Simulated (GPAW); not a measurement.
**CN in line between two Al chains: relaxation, then transmission at several levels**

Aim: the conductance of CN in line between two Al chains after relaxation, and whether geometry, basis or functional moves it most.

Calculated with GPAW 26.7.0; GPAW LCAO, PAW setups; relaxation of the junction within the symmetry of its start, lead ends held, in the first sound run; inputs show where later runs differ.

## 1. The structure

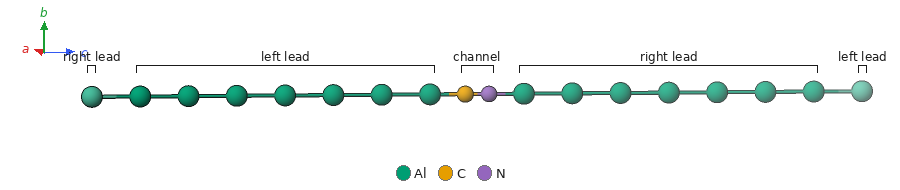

The starting structure, seen from the side, with the c axis across the page (aluminium teal, carbon orange, nitrogen purple). Some periodic images of atoms are drawn too.

The cell holds 16 atoms: 14 Al, 1 C and 1 N. Cell: a = 9.000 Å, b = 9.000 Å, c = 35.867 Å, α = 90.0°, β = 90.0°, γ = 90.0°. Regions: left lead, 7 atoms (7 Al); channel, 2 atoms (1 C and 1 N); right lead, 7 atoms (7 Al). Vacuum lies along a and b. The structure is stacked along c, and the current runs across the ab planes.

## 2. Relaxation

Transmission follows bond lengths closely, so the atoms between the held lead ends are relaxed first, within whatever symmetry the start has.

Input file run.py:

```python
import json
from ase import Atoms
from ase.constraints import FixAtoms
from ase.optimize import BFGS
from gpaw import GPAW, FermiDirac

device = Atoms(
    ['Al', 'Al', 'Al', 'Al', 'Al', 'Al', 'Al', 'C', 'N', 'Al', 'Al', 'Al', 'Al', 'Al', 'Al', 'Al'],
    positions=[
        [4.50000, 4.50000, 1.20000],
        [4.50000, 4.50000, 3.60000],
        [4.50000, 4.50000, 6.00000],
        [4.50000, 4.50000, 8.40000],
        [4.50000, 4.50000, 10.80000],
        [4.50000, 4.50000, 13.20000],
        [4.50000, 4.50000, 15.60000],
        [4.50000, 4.50000, 17.35540],
        [4.50000, 4.50000, 18.53540],
        [4.50000, 4.50000, 20.26670],
        [4.50000, 4.50000, 22.66670],
        [4.50000, 4.50000, 25.06670],
        [4.50000, 4.50000, 27.46670],
        [4.50000, 4.50000, 29.86670],
        [4.50000, 4.50000, 32.26670],
        [4.50000, 4.50000, 34.66670]],
    cell=[[9.0, 0.0, 0.0], [0.0, 9.0, 0.0], [0.0, 0.0, 35.8667]],
    pbc=True)

device.set_constraint(FixAtoms([0, 1, 2, 3, 4, 5, 10, 11, 12, 13, 14, 15]))
device.calc = GPAW(mode='lcao', basis='dzp', xc='PBE', h=0.18,
                   kpts={'size': (1, 1, 2), 'gamma': True},
                   symmetry={'tolerance': 1e-3, 'extra_ids': [1, 1, 1, 1, 1, 1, 0, 0, 0, 0, 1, 1, 1, 1, 1, 1]},
                   occupations=FermiDirac(0.1), maxiter=250,
                   mixer=dict(beta=0.1, nmaxold=8, weight=100.0),
                   convergence=dict(density=0.0001), txt='relax.txt')
path = []
opt = BFGS(device, maxstep=0.15)
opt.attach(lambda: path.append((device.get_potential_energy(), device.positions.tolist(), device.get_forces().tolist())))
relaxed = bool(opt.run(fmax=0.05, steps=50))
json.dump(dict(relaxed=relaxed, path=path, positions=device.positions.tolist(), moments=device.get_magnetic_moments().tolist(),
               forces=device.get_forces(apply_constraint=False).tolist()), open('result.json', 'w'))
```

Launch:

```sh
OMP_NUM_THREADS=1 OPENBLAS_NUM_THREADS=1 python run.py
```

The log of the run:

```text
Step          Energy          fmax
BFGS:    0      -40.042112        3.923939
BFGS:    1      -40.096027        4.483872
BFGS:    2      -40.272826        0.976894
BFGS:    3      -40.288425        0.244893
BFGS:    4      -40.289489        0.076974
BFGS:    5      -40.289706        0.059334
BFGS:    6      -40.290070        0.117660
BFGS:    7      -40.290528        0.127189
BFGS:    8      -40.290885        0.072293
BFGS:    9      -40.290960        0.017457
```

The job ended after 9.9 min (1 thread of Arm Neoverse V1, shared host; peak memory 1.6 GiB).

The steps of the relaxation:

| step | energy less that of the first step (eV) | largest force (eV/Å) |
| --- | --- | --- |
| 1 | 0.0000 | 3.9239 |
| 2 | -0.0545 | 4.4839 |
| 3 | -0.2317 | 0.9769 |
| 4 | -0.2472 | 0.2449 |
| 5 | -0.2483 | 0.0770 |
| 6 | -0.2485 | 0.0593 |
| 7 | -0.2488 | 0.1177 |
| 8 | -0.2493 | 0.1272 |
| 9 | -0.2496 | 0.0723 |
| 10 | -0.2496 | 0.0175 |

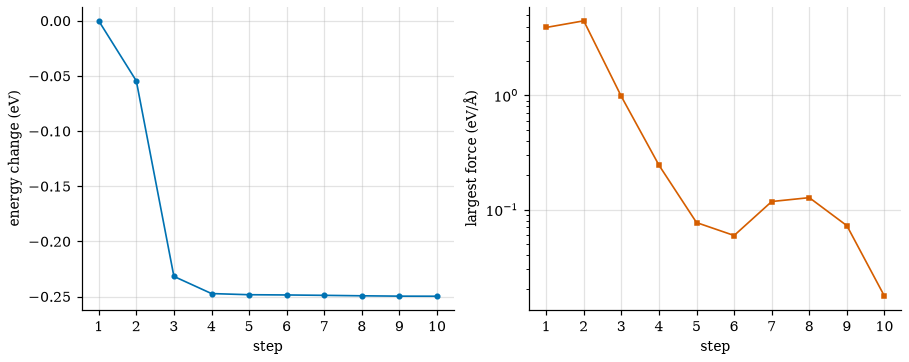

Energy and largest force along the relaxation.

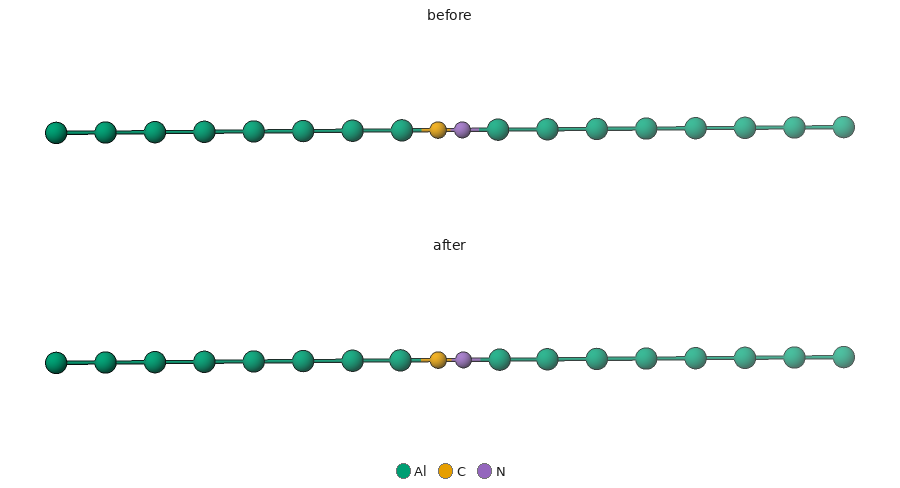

The structure before and after the relaxation, drawn at the same scale.

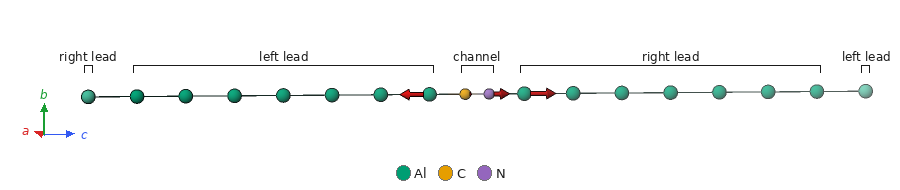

Displacements in the relaxation, exaggerated; the longest in the cell stands for 0.08 Å. Some periodic images of atoms are drawn too.

The atoms that moved most (Å):

| atom | dx | dy | dz | length |
| --- | --- | --- | --- | --- |
| Al10 | 0.000 | 0.000 | 0.080 | 0.080 |
| Al7 | 0.000 | 0.000 | -0.075 | 0.075 |
| N9 | 0.000 | 0.000 | 0.051 | 0.051 |
| C8 | 0.000 | 0.000 | 0.007 | 0.007 |

The relaxation lowered the energy of the cell by 0.250 eV (energies extrapolated to zero smearing; the optimiser's log prints free energies). The largest force left on a free atom is 0.017 eV/Å.

## 3. GPAW, dzp

The script solves lead and junction separately, takes H and S in the orbital basis, and joins semi-infinite leads through their self-energies; the dzp basis is the working standard.

This step: GPAW LCAO, PAW setups; Landauer transmission from Green's functions with principal layers (ASE), zero bias (GPAW 26.7.0).

Input file run.py:

```python
import json
import numpy as np
from ase import Atoms
from ase.transport.calculators import TransportCalculator
from gpaw import GPAW, FermiDirac
from gpaw.lcao.tools import get_lcao_hamiltonian
from scipy.linalg import eigh

# The junction with lead layers at both ends, along the third cell vector
device = Atoms(
    ['Al', 'Al', 'Al', 'Al', 'Al', 'Al', 'Al', 'C', 'N', 'Al', 'Al', 'Al', 'Al', 'Al', 'Al', 'Al'],
    positions=[
        [4.50000, 4.50000, 1.20000],
        [4.50000, 4.50000, 3.60000],
        [4.50000, 4.50000, 6.00000],
        [4.50000, 4.50000, 8.40000],
        [4.50000, 4.50000, 10.80000],
        [4.50000, 4.50000, 13.20000],
        [4.50000, 4.50000, 15.52509],
        [4.50000, 4.50000, 17.36211],
        [4.50000, 4.50000, 18.58643],
        [4.50000, 4.50000, 20.34714],
        [4.50000, 4.50000, 22.66670],
        [4.50000, 4.50000, 25.06670],
        [4.50000, 4.50000, 27.46670],
        [4.50000, 4.50000, 29.86670],
        [4.50000, 4.50000, 32.26670],
        [4.50000, 4.50000, 34.66670]],
    cell=[[9.0, 0.0, 0.0], [0.0, 9.0, 0.0], [0.0, 0.0, 35.8667]],
    pbc=True)

# One principal layer of the lead: the first 4 atoms of the device
lead = Atoms(
    ['Al', 'Al', 'Al', 'Al'],
    positions=[
        [4.50000, 4.50000, 1.20000],
        [4.50000, 4.50000, 3.60000],
        [4.50000, 4.50000, 6.00000],
        [4.50000, 4.50000, 8.40000]],
    cell=[[9.0, 0.0, 0.0], [0.0, 9.0, 0.0], [0.0, 0.0, 9.6]],
    pbc=True)

settings = dict(mode='lcao', basis='dzp', xc='PBE', h=0.18,
                occupations=FermiDirac(0.1), maxiter=250,
                mixer=dict(beta=0.1, nmaxold=8, weight=100.0),
                convergence=dict(density=0.0001))
energies = np.arange(-2, 2 + 1e-9, 0.025)
eta = 0.0001
n1, n2 = 1, 1
# k and -k transmit alike, so half of the mesh across the current serves
mesh = [(i, j) for i in range(n1) for j in range(n2) if (i, j) <= (-i % n1, -j % n2)]
weights = np.array([1 if (i, j) == (-i % n1, -j % n2) else 2 for i, j in mesh]) / (n1 * n2)


def ground_state(atoms, size, txt):
    atoms.calc = GPAW(kpts={'size': size, 'gamma': True}, symmetry={'tolerance': 1e-3}, txt=txt, **settings)
    atoms.get_potential_energy()
    return atoms.calc.get_fermi_level()


def blocks(atoms, fermi, points, nz, cells):
    """H - E_F S and S between cell 0 and the cells above it, at each point across the current."""
    kz = np.arange(nz) / nz
    calc = atoms.calc.fixed_density(kpts=[(*k, z) for k in points for z in kz], symmetry='off', txt=None)
    H, S = get_lcao_hamiltonian(calc)
    H = (H - fermi * S).reshape(len(H), len(points), nz, *S.shape[1:])
    S = S.reshape(H.shape[1:])
    phases = [np.exp(-2j * np.pi * kz * R) / nz for R in cells]
    return [(np.einsum('skzij,z->ksij', H, p), np.einsum('kzij,z->kij', S, p)) for p in phases]


def pair(a, b):
    return np.block([[a, b], [b.T.conj(), a]])


def count_channels(h, s, cells, nk=240):
    """Half the number of times that the lead's bands cross each energy, unfolded to its shortest repeat."""
    b = len(h) // cells
    bands = []
    for k in (np.arange(nk + 1) + 0.5) / nk:
        hk, sk = h[:b, :b].copy(), s[:b, :b].copy()
        for R in range(1, cells):
            phase, block = np.exp(2j * np.pi * k * R), slice(R * b, (R + 1) * b)
            hk += h[:b, block] * phase + (h[:b, block] * phase).T.conj()
            sk += s[:b, block] * phase + (s[:b, block] * phase).T.conj()
        w, u = eigh(sk)
        x = u[:, w > 1e-5] / w[w > 1e-5]**0.5  # drop near-dependent combinations
        bands.append(np.r_[eigh(x.T.conj() @ hk @ x, eigvals_only=True), [1e9] * (w <= 1e-5).sum()])
    below = np.array(bands)[:, :, None] < energies
    return (below[1:] != below[:-1]).sum((0, 1)) / 2


fermi_lead = ground_state(lead, (1, 1, 12), 'lead.txt')
fermi_device = ground_state(device, (1, 1, 2), 'device.txt')
T, channels, eigen, tail, misfit, shifts = [], [], [], 0.0, 0.0, []
for first in range(0, len(mesh), 434):
    points = [(i / n1, j / n2) for i, j in mesh[first:first + 434]]
    (H0k, S0k), (H1k, S1k), (H2k, _) = blocks(lead, fermi_lead, points, 5, range(3))
    [(Hk, Sk)] = blocks(device, fermi_device, points, 2, [0])
    tail = max(tail, abs(H2k).max())
    for H0, S0, H1, S1, H, S in zip(H0k, S0k, H1k, S1k, Hk, Sk):
        n = len(S0)
        # Shift the lead onto the potential of the device's first layer
        shift = ((H[:, 0, 0] - H0[:, 0, 0]) / S0[0, 0]).real.mean()
        shifts.append(shift)
        misfit = max(misfit, abs(H[:, :n, :n] - H0 - shift * S0).max())
        Tk, Ck, Ek = [], [], []
        for s in range(len(H)):
            t = s % len(H0)  # a lead without moments serves both spins
            h1, s1 = pair(H0[t] + shift * S0, H1[t] + shift * S1), pair(S0, S1)
            leads = dict(h1=h1, s1=s1, energies=energies, eta=eta, eta1=eta, eta2=eta)
            calc = TransportCalculator(h=H[s], s=S, eigenchannels=3, **leads)
            Tk.append(calc.get_transmission())
            Ek.append(np.sort(calc.eigenchannels_ne, axis=0)[::-1])
            Ck.append(count_channels(h1, s1, 8))
        T.append(Tk)
        channels.append(Ck)
        eigen.append(Ek)
T, channels = np.array(T), np.array(channels)
mean, open_channels = np.einsum('kse,k->se', T, weights), np.einsum('kse,k->se', channels, weights)

print(f'basis functions: device {len(S)}, principal layer {n}')
print(f'Fermi level: lead {fermi_lead:.4f} eV, device {fermi_device:.4f} eV; lead shifted by {np.mean(shifts):.4f} eV')
print(f'largest coupling past the next layer {tail:.2e} eV, largest misfit of the first layer {misfit:.3f} eV')
print('  E-E_F (eV)   ' + 'T (one spin)  channels')
for e, t, c in zip(energies, mean.T, open_channels.T):
    print(f'{e:10.3f}  ', *[f'{x:11.4e}' for x in t], *[f'{x:9.4f}' for x in c])

kT = 8.617333e-5 * 300
fine = np.linspace(energies[0], energies[-1], 4001)
both = np.exp(np.interp(fine, energies, np.log(np.maximum(mean.sum(0) * 2 / len(mean), 1e-30))))
fermi = lambda mu: 1 / (1 + np.exp(np.clip((fine - mu) / kT, -200, 200)))
slope = fermi(0) * (1 - fermi(0)) / kT
G = np.trapezoid(both * slope, fine) / 2
seebeck = -np.trapezoid(both * slope * fine, fine) / (2 * G * 300) * 1e6
print(f'conductance at 300 K: {G:.5g} G0 a cell; thermopower {seebeck:.4g} uV/K')
bias = [0.1, 0.2, 0.5, 1.0, 1.5, 2.0]
current = [38.74 * np.trapezoid(both * (fermi(V / 2) - fermi(-V / 2)), fine) for V in bias]
for V, I in zip(bias, current):
    print(f'current from the zero-bias T(E) at {V} V: {I:.5g} uA')
zero = abs(energies).argmin()
json.dump(dict(energies=energies.tolist(), T=mean.tolist(), channels=open_channels.tolist(), G=G, seebeck=seebeck,
               bias=bias, current=current, tail=tail, misfit=misfit, shift=np.mean(shifts), n_device=len(S), n_lead=n,
               fermi=[fermi_lead, fermi_device], energy=device.get_potential_energy(),
               moments=device.get_magnetic_moments().tolist(), mesh=mesh, weights=weights.tolist(),
               T_k=T[:, :, zero].tolist(), eigen=np.array(eigen[0]).tolist()), open('result.json', 'w'))
```

The log of the run:

```text
basis functions: device 208, principal layer 52
Fermi level: lead -3.1259 eV, device -3.1057 eV; lead shifted by -0.0044 eV
largest coupling past the next layer 2.45e-15 eV, largest misfit of the first layer 0.014 eV
  E-E_F (eV)   T (one spin)  channels
    -2.000    1.0485e-02    1.0000
    -1.975    1.0184e-02    1.0000
    -1.950    9.8798e-03    1.0000
    -1.925    9.5709e-03    1.0000
    -1.900    9.2576e-03    1.0000
    -1.875    8.9398e-03    1.0000
    -1.850    8.6174e-03    1.0000
    -1.825    8.2902e-03    1.0000
    -1.800    7.9580e-03    1.0000
    -1.775    7.6208e-03    1.0000
    -1.750    7.2784e-03    1.0000
    -1.725    6.9305e-03    1.0000
    -1.700    6.5770e-03    1.0000
    -1.675    6.2178e-03    1.0000
    -1.650    5.8525e-03    1.0000
    -1.625    5.4810e-03    1.0000
[...]
1.825    1.6984e+00    3.0000
     1.850    1.6897e+00    3.0000
     1.875    1.6811e+00    3.0000
     1.900    1.6726e+00    3.0000
     1.925    1.6642e+00    3.0000
     1.950    1.6559e+00    3.0000
     1.975    1.6478e+00    3.0000
     2.000    1.6397e+00    3.0000
conductance at 300 K: 1.9529 G0 a cell; thermopower 0.5812 uV/K
current from the zero-bias T(E) at 0.1 V: 15.129 uA
current from the zero-bias T(E) at 0.2 V: 30.243 uA
current from the zero-bias T(E) at 0.5 V: 75.384 uA
current from the zero-bias T(E) at 1.0 V: 131.57 uA
current from the zero-bias T(E) at 1.5 V: 167.27 uA
current from the zero-bias T(E) at 2.0 V: 204.32 uA
```

Elapsed: 2.3 min, on 1 thread; peak memory 1.7 GiB.

Numbers from this step:

```
conductance                                             : 1.953 G₀
largest coupling past the next principal layer          : 2.45e-15 eV
largest misfit of the first principal layer             : 0.01365 eV
shift that aligns the lead                              : -0.004368 eV
basis functions of the junction                         : 208
basis functions of a principal layer                    : 52
transmission at the Fermi level (one spin)              : 1.954
open channels of the lead at the Fermi level (one spin) : 2
```

One spin. The transmission, zone mean by energy, zero at the Fermi level:

| energy (eV) | transmission, zone mean |
| --- | --- |
| -2.000 | 0.0105 |
| -1.800 | 0.00796 |
| -1.600 | 0.00510 |
| -1.400 | 0.00181 |
| -1.200 | 1.5e-11 |
| -1.000 | 1.9e-12 |
| -0.800 | 1.4e-12 |
| -0.600 | 1.3e-12 |
| -0.400 | 0.270 |
| -0.200 | 1.97 |
| 0.000 | 1.95 |
| 0.200 | 1.91 |
| 0.400 | 1.87 |
| 0.600 | 1.84 |
| 0.800 | 1.83 |
| 0.950 | 2.10 |
| 1.000 | 2.06 |
| 1.200 | 1.95 |
| 1.400 | 1.86 |
| 1.600 | 1.78 |
| 1.800 | 1.71 |
| 2.000 | 1.64 |

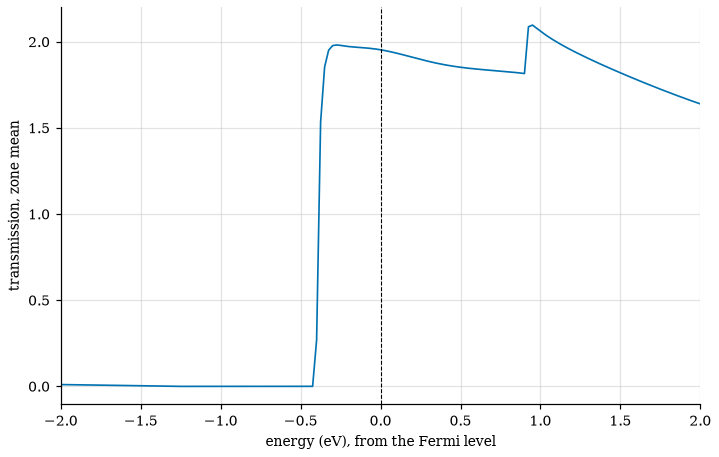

Transmission, zone mean, plotted against energy.

Crossings of the lead's bands, unfolded to its shortest repeat. Table of open channels, zone mean by energy, zero at the Fermi level:

| energy (eV) | open channels, zone mean |
| --- | --- |
| -2.000 | 1 |
| -1.500 | 1 |
| -1.000 | 0 |
| -0.500 | 0 |
| 0.000 | 2 |
| 0.500 | 2 |
| 1.000 | 3 |
| 1.500 | 3 |
| 2.000 | 3 |

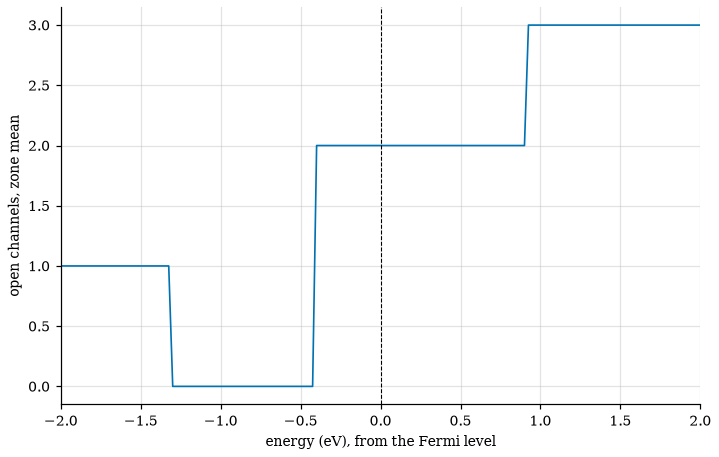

Open channels, zone mean, plotted against energy.

Not self-consistent under bias; the bias window is split evenly. The current through one cell, from the zero-bias transmission by bias:

| bias (V) | current through one cell, from the zero-bias transmission (μA) |
| --- | --- |
| 0.100 | 15.1 |
| 0.200 | 30.2 |
| 0.500 | 75.4 |
| 1.000 | 132 |
| 1.500 | 167 |
| 2.000 | 204 |

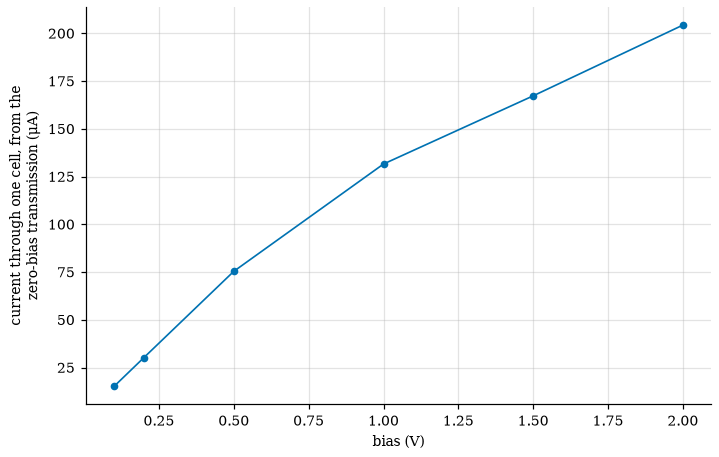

Current through one cell, from the zero-bias transmission, plotted against bias.

Table of transmission of the three most open eigenchannels by energy, zero at the Fermi level:

| energy (eV) | channel 1 | channel 2 | channel 3 |
| --- | --- | --- | --- |
| -2.000 | 0.0105 | 1.5e-12 | 0 |
| -1.500 | 0.00352 | 1.4e-12 | 0 |
| -1.000 | 1.3e-12 | 0 | 0 |
| -0.500 | 1.3e-11 | 1.3e-11 | 1.2e-12 |
| 0.000 | 0.977 | 0.977 | 1.1e-12 |
| 0.500 | 0.926 | 0.926 | 2.2e-12 |
| 1.000 | 0.901 | 0.901 | 0.259 |
| 1.500 | 0.842 | 0.842 | 0.136 |
| 2.000 | 0.770 | 0.770 | 0.0998 |

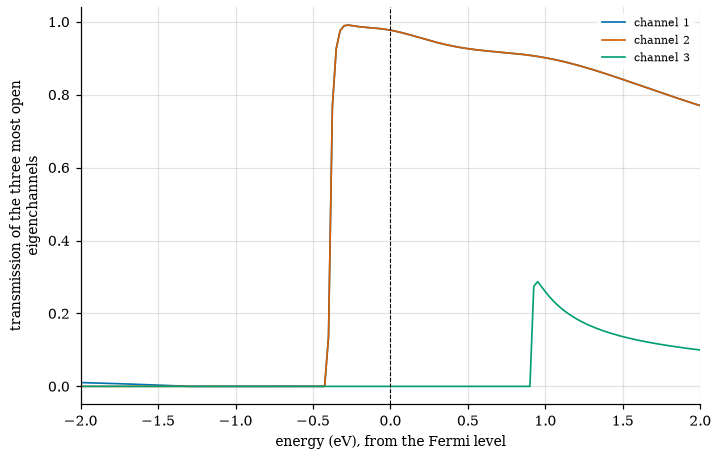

Transmission of the three most open eigenchannels against energy.

Couplings past the next layer reach 2.4e-15 eV, small enough to drop; the matrix elements of the cell's first layer differ from the bulk lead's by up to 0.014 eV. That layer keeps its own values in the calculation, and only beyond it is the lead taken as perfect. The Fermi levels of lead and junction count from different zeros of potential, one for each periodic cell; with both set to zero, the small remaining shift is what aligns them. By hand: G = 1.953 × 77.48 μS = 151 μS, a resistance of 6.61 kΩ; at 0.1 V a linear junction would pass 15.1 μA, and the integral over the bias window gives 15.1 μA.

(Continued in part 2 of 4.)

[Logs are printed without paths, hosts, clocks, repeated set-up lines and the standing remarks that a program may print on its own settings, such as how far it seeks lower states.]

[Hosts, paths, dates, database ids (printed as entryN), source tags and the programs' standing remarks are cut or masked in the printed files.]
